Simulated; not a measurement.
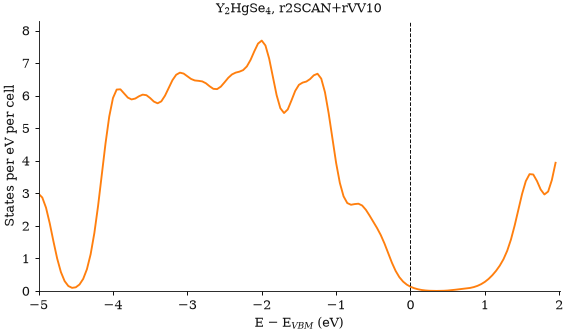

Density of states. Energies are counted from the top of the valence band. The curve is built from the levels of the k mesh with Gaussians 0.3 eV wide, which also blur the band edges.

System: Y2HgSe4, space group P-42m (No. 111), 7 atoms in the cell, Cu2HgI4-111 type type.

```yaml
crystal:
  lattice:
    - [6.88084, 0.00000, 0.00000]
    - [0.00000, 6.88084, 0.00000]
    - [0.00000, 0.00000, 4.18835]
  atoms:
    - { symbol: Y, position: [0.00000, 0.50000, 0.50000] }
    - { symbol: Y, position: [0.50000, 0.00000, 0.50000] }
    - { symbol: Hg, position: [0.00000, 0.00000, 0.00000] }
    - { symbol: Se, position: [0.26157, 0.26157, 0.18510] }
    - { symbol: Se, position: [0.73843, 0.73843, 0.18510] }
    - { symbol: Se, position: [0.26157, 0.73843, 0.81490] }
    - { symbol: Se, position: [0.73843, 0.26157, 0.81490] }
```

DFT, r2SCAN+rVV10, plane waves, PAW, no spin polarisation, 4×4×8 k mesh, Fermi-Dirac smearing of 0.03 eV.

Is there a gap at the Fermi level, and how wide?

There is a gap; over the k points computed it is 0.70 eV (direct among those points).

Spin-orbit coupling is left out, which matters for Hg.

The r2SCAN+rVV10 single point behind this (7 atoms in its input) took 31 s of wall time on 4 threads of Arm Neoverse V1, with a peak memory of 1.2 GiB. Command: `dft run input.yaml --threads 4 --pin off --max-ram 4608MiB --backend cpu --events-out ev --progress --plain --runs-dir out`. The host was shared, so the time is rough. The program was a development build.
